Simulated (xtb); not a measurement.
## Polarizability calculation, with input and output: CH₆Sn

The run: polarizability calculation of CH₆Sn. Method and program: PTB (xtb 6.7.1 later snapshot).

The geometry comes from this level: PBE0-D4/def2-TZVP.

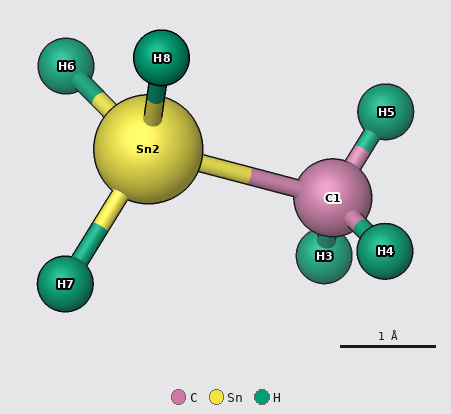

**Figure 1.** The structure (ball-and-stick view, seen at a tilt; atoms are numbered from 1 in the order of the input). Sticks mark near contacts. Bond lengths as drawn: C–H 1.09 Å, C–Sn 2.14 Å and H–Sn 1.71 Å.

Input (geom.xyz)
```
8

C      1.094500     0.367400    -0.110600
Sn    -0.919400    -0.329100     0.082100
H      1.300500     0.627700    -1.148800
H      1.789300    -0.411200     0.204000
H      1.244600     1.249200     0.512300
H     -2.012000     0.886800    -0.417500
H     -1.156700    -1.716400    -0.887800
H     -1.248700    -0.731500     1.710400
```

Run on 1 thread of Arm Neoverse V1, 24 GiB of memory available, shared host.

Command:
```bash
xtb --ptb --alpha --parallel 1 -- geom.xyz > xtb.out 2> xtb.err
```

What the program printed
```
* xtb version 6.7.1
   ID    Z sym.   atoms
    1    6 C      1
    2   50 Sn     2
    3    1 H      3-8

           -------------------------------------------------
          |                Calculation Setup                |
           -------------------------------------------------

          program call               : xtb --ptb --alpha --parallel 1 -- geom.xyz
          coordinate file            : geom.xyz
          omp threads                :                     1

           -------------------------------------------------
          |                      P T B                      |
           -------------------------------------------------

                              @@@ @

          ...................................................
          :                      SETUP                      :
          :.................................................:
          :  # atomic orbitals                  56          :
          :  # shells                           28          :
          :  # electrons                        14          :
          :  # open shells                       0          :
          :  max. iterations                     2          :
          :  Hamiltonian                       PTB          :
          :  PC potential                    false          :
          :  electronic temp.          300.0000000     K    :
          :  -> integral cutoff          0.2500000E+02      :
          :  verbosity level                     2          :
          ...................................................

          --- Calculation progress: ---
              1st iteration...
              2nd iteration...
          --- Two-step SCF done. ---

           -------------------------------------------------
          |                Property Printout                |
           -------------------------------------------------

    * Orbital Energies and Occupations

         #    Occupation            Energy/Eh            Energy/eV
      -------------------------------------------------------------
         1        2.0000           -0.8247792             -22.4434
         2        2.0000           -0.6559550             -17.8494
         3        2.0000           -0.5114127             -13.9162
         4        2.0000           -0.5113538             -13.9146
         5        2.0000           -0.4214151             -11.4673
         6        2.0000           -0.4032384             -10.9727
         7        2.0000           -0.4031540             -10.9704 (HOMO)
         8                          0.1716585               4.6711 (LUMO)
         9                          0.2313306               6.2948
        10                          0.2314195               6.2972
        11                          0.2748519               7.4791
        12                          0.2953469               8.0368
        13                          0.3058610               8.3229
        14                          0.3059089               8.3242
        15                          0.4218545              11.4792
        16                          0.4219611              11.4821
        17                          0.5555320              15.1168
        18                          0.5555762              15.1180
       ...                                ...                  ...
        56                         78.7630201            2143.2509
      -------------------------------------------------------------
                  HL-Gap            0.5748125 Eh           15.6414 eV
             Fermi-level            0.0000000 Eh            0.0000 eV

    * Atomic partial charges (q)     Shell populations (p)
    ------------------------------------------------------------------------------------
      #  sym   q                     1          2          3          4          5
    ------------------------------------------------------------------------------------
      1  C    -0.29558               0.56295    0.29765    2.19359    1.09880    0.14257
      2  Sn    0.41464               0.66414    0.27138    1.77193    0.53171    0.34620
      3  H     0.03062               0.67328    0.13488    0.16122
      4  H     0.03065               0.67322    0.13488    0.16125
      5  H     0.03064               0.67326    0.13488    0.16121
      6  H    -0.07019               0.73070    0.29406    0.04543
      7  H    -0.07038               0.73083    0.29412    0.04543
      8  H    -0.07041               0.73085    0.29414    0.04542
    ------------------------------------------------------------------------------------
      total:   0.00000

Wiberg/Mayer (AO) data.
largest (>0.10) Wiberg bond orders for each atom

 ---------------------------------------------------------------------------
     #   Z sym  total        # sym  WBO       # sym  WBO       # sym  WBO
 ---------------------------------------------------------------------------
     1   6      3.986 --     4      1.006     5      1.006     3      1.006
                             2      0.926
     2  50      3.829 --     6      0.955     7      0.955     8      0.955
                             1      0.926
     3   1      1.044 --     1      1.006
     4   1      1.044 --     1      1.006
     5   1      1.044 --     1      1.006
     6   1      1.012 --     2      0.955
     7   1      1.012 --     2      0.955
     8   1      1.012 --     2      0.955
 ---------------------------------------------------------------------------

Topologies differ in total number of bonds
Writing topology from bond orders to xtbtopo.mol

 --------------------------------------
    Molecular dipole moment (a.u.)
    X        Y        Z
 --------------------------------------
    0.3224   0.1124  -0.0315
 --------------------------------------
    Total dipole moment (a.u. / Debye):
    0.3429   0.8714

 --------------------------------------
    Molecular quadrupole tensor: (a.u.)
         X         Y         Z
    X   -0.8873
    Y   -2.1778    0.3646
    Z    0.5894    0.2043    0.5227

 --------------------------------------
    Numerical polarizability tensor: (a.u.)
         X         Y         Z
    X   47.3796    3.2875   -0.9096
    Y    3.2875   38.9656   -0.3049
    Z   -0.9096   -0.3049   37.9031
 --------------------------------------
    Total isotropic dipole polarizability (a.u. / Å³):
   41.4161   6.1372

------------------------------------------------------------------------
------------------------------------------------------------------------
 total:
 *  cpu-time:     0 d,  0 h,  0 min,  0.017 sec
 * ratio c/w:     0.982 speedup
 SCF:
 *  cpu-time:     0 d,  0 h,  0 min,  0.015 sec
 * ratio c/w:     0.980 speedup
```

Standard error
```
normal termination of xtb
```

Results in brief

```json
{"quantity": "outcome", "value": "converged"}
{"quantity": "electrons treated", "value": "14"}
{"quantity": "HOMO", "value": "−10.97 eV"}
{"quantity": "LUMO", "value": "4.67 eV"}
{"quantity": "dipole moment", "value": "0.87 D"}
{"quantity": "peak memory", "value": "0.072 GiB"}
```
